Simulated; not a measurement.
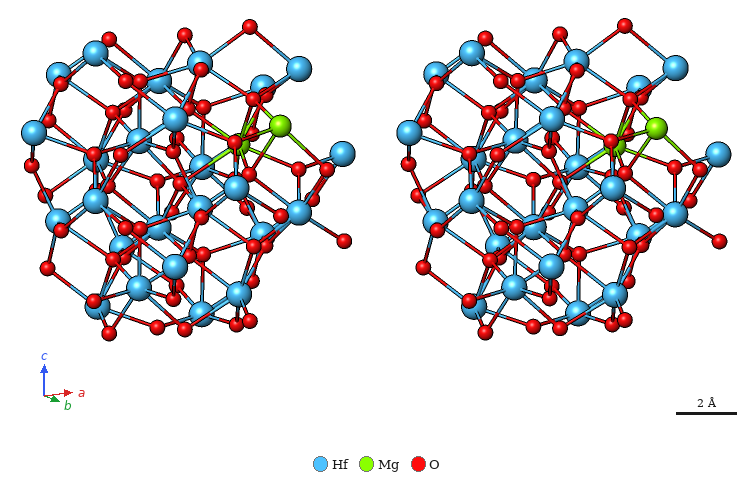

Two geometries of a defect cell of composition Hf₃₀Mg₂O₆₄, drawn at one scale. One is the start of a relaxation, the other its converged end. The picture is a ball-and-stick view of the atoms within 5.8 Å of the atom that moves most (axes of the cell of the calculation (origin shifted)), seen from a free direction.

All numbers below come from DFT, PBEsol, PAW, plane waves. Settings: plane-wave cutoff 420 eV; k-point mesh 1 × 1 × 1; mesh shifted by (0.25, 0.25, 0.25); collinear spin; atoms relaxed in a fixed cell; force threshold 0.03 eV/Å; at most 80 steps.

Question: Which geometry has the lower energy?

Answer: The left one is the relaxed one. An O atom moves most: 0.16 Å along [−2 −3 −2]. By element the largest moves are O 0.16 Å, Hf 0.09 Å, Mg 0.08 Å. The cell stays as it was. Some distances before and after: Mg–O 2.254 → 2.427 Å, Hf–O 2.274 → 2.133 Å, Mg–O 2.093 → 2.226 Å, Hf–O 2.250 → 2.148 Å. Bond angles that change, for instance: Hf–O–Hf 128.1° → 133.7°, Hf–O–Mg 128.7° → 123.3°, Hf–O–Mg 126.5° → 131.6°. After 5 geometry steps the energy has fallen by 1.418 eV per cell of the calculation. The largest force component goes from 1.5 to 0.026 eV/Å.

The PBEsol relaxation behind this (96 atoms in its input) needed 15 s of wall time on one NVIDIA GB200 GPU, with 8 threads of Arm Neoverse V2. The command was `dft run in.yaml --threads 8 --pin off --max-ram 118750MiB --runs-dir r --events-out ev --progress --plain --backend cuda --devices 0, --max-vram 170GiB`. The host was shared, and the program was a development build.
